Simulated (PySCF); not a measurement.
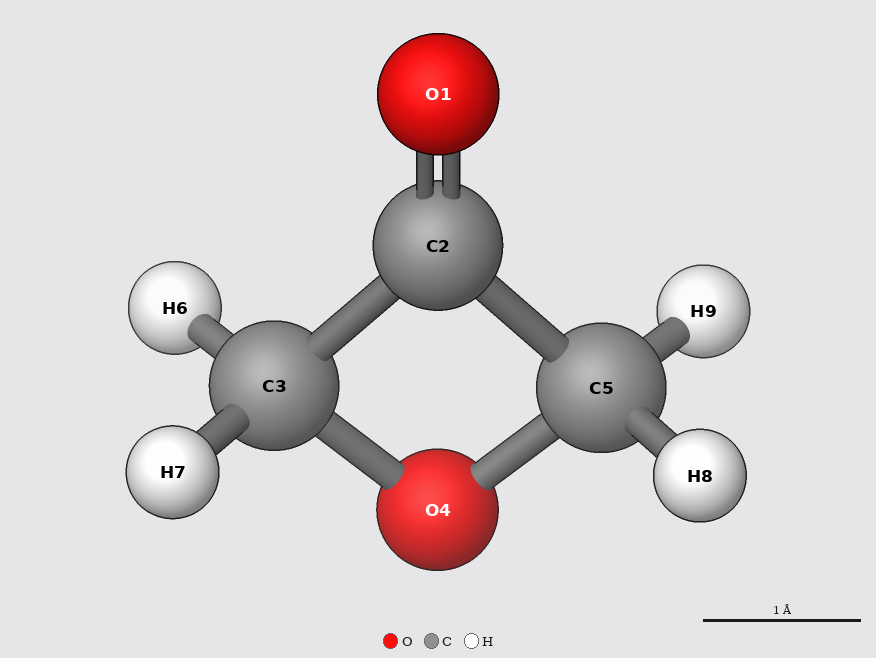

The view is orthographic, and the bar gives the scale. The geometry was computed by an optimisation with PBE0-D3(BJ)/def2-SVP. No frequency run is at hand to confirm it as a minimum.

Give an XYZ file in the frame of the picture: x to the right, y up, z towards the viewer, origin at the mean of the atomic positions.

```xyz
9
C3H4O2
O    0.00   1.66   1.19
C    0.00   0.70   0.50
C   -1.05  -0.20  -0.16
O    0.00  -0.99  -0.72
C    1.04  -0.21  -0.14
H   -1.68   0.30  -0.91
H   -1.69  -0.75   0.55
H    1.67  -0.77   0.57
H    1.70   0.28  -0.89
```

Timing: the PBE0-D3(BJ)/def2-SVP geometry optimisation behind this (9 atoms in its input) took 7.4 s (wall time) on one thread (processor not recorded).
